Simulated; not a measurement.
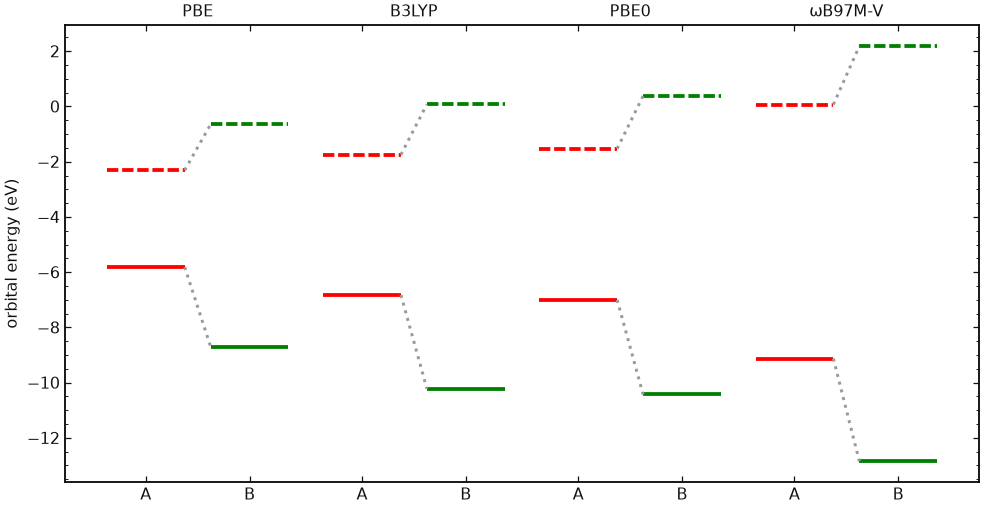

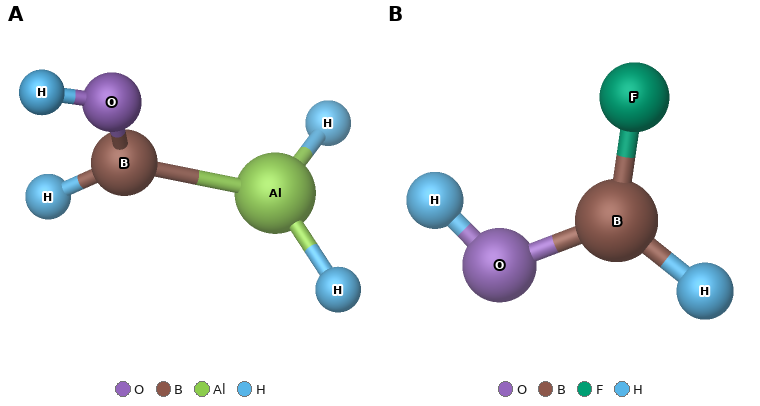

One change: A, AlBH₄O (SMILES O[BH][AlH2]), becomes B, BH₂OF (SMILES OBF). AlH₂ on B is replaced by F. HOMO (solid) and LUMO (dashed) computed in def2-TZVPP at PBE0-D4/def2-TZVP geometries, both minima by their frequencies, gas phase. Empty levels above zero depend strongly on the basis.

Question: What does the change do to HOMO and LUMO?

Answer: PBE: the HOMO falls by 2.89 eV, the LUMO rises by 1.66 eV, and the separation goes from 3.51 to 8.06 eV. B3LYP: the HOMO falls by 3.39 eV, the LUMO rises by 1.82 eV, and the separation goes from 5.08 to 10.29 eV. PBE0: the HOMO falls by 3.43 eV, the LUMO rises by 1.91 eV, and the separation goes from 5.47 to 10.81 eV. ωB97M-V: the HOMO falls by 3.72 eV, the LUMO rises by 2.11 eV, and the separation goes from 9.20 to 15.03 eV.

Question: Do the functionals agree on the effect?

Answer: They agree on the direction for both levels; the HOMO shift lies between −3.72 and −2.89 eV and the LUMO shift between 1.66 and 2.11 eV, while the separations themselves differ by up to 7.0 eV between functionals.
